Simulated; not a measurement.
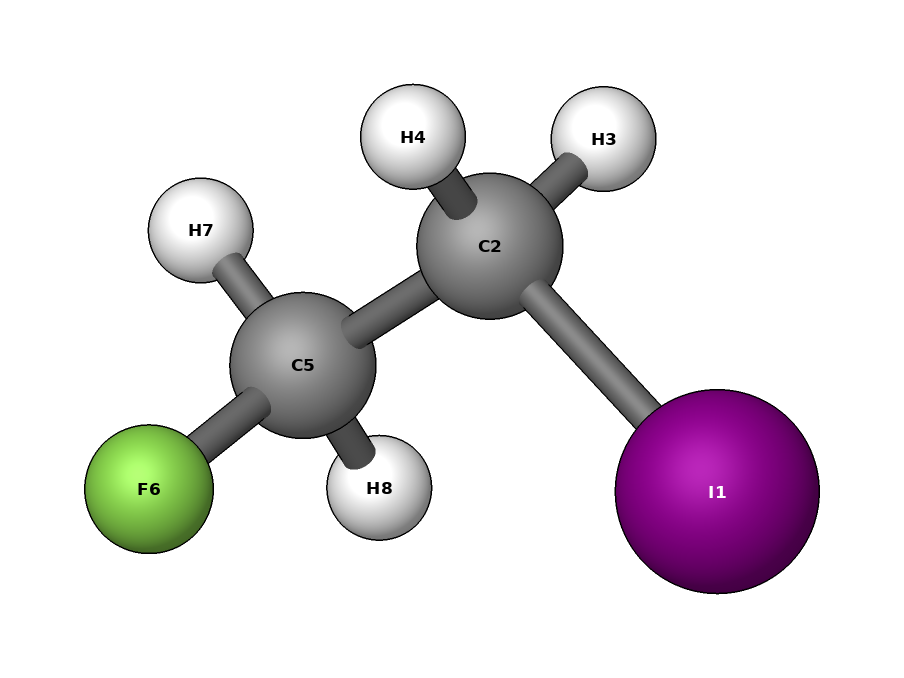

The questions are on Mulliken charges. The geometry was computed by an optimisation with PBE0-D4/def2-TZVP. Properties computed with RKS PBE0-D4/def2-TZVP, core potentials on I.

Give the Mulliken charges atom by atom.

```json
{"atom": "I1", "value (e)": "−0.07"}
{"atom": "C2", "value (e)": "−0.25"}
{"atom": "H3", "value (e)": "0.15"}
{"atom": "H4", "value (e)": "0.15"}
{"atom": "C5", "value (e)": "0.01"}
{"atom": "F6", "value (e)": "−0.22"}
{"atom": "H7", "value (e)": "0.11"}
{"atom": "H8", "value (e)": "0.12"}
```

Mulliken values depend strongly on the basis set and can even reverse the polarity of a bond.

Run time: the PBE0-D4/def2-TZVP vibrational analysis behind this (8 atoms in its input) took 62 s of wall time on 4 threads (processor not recorded). The program was a development build.
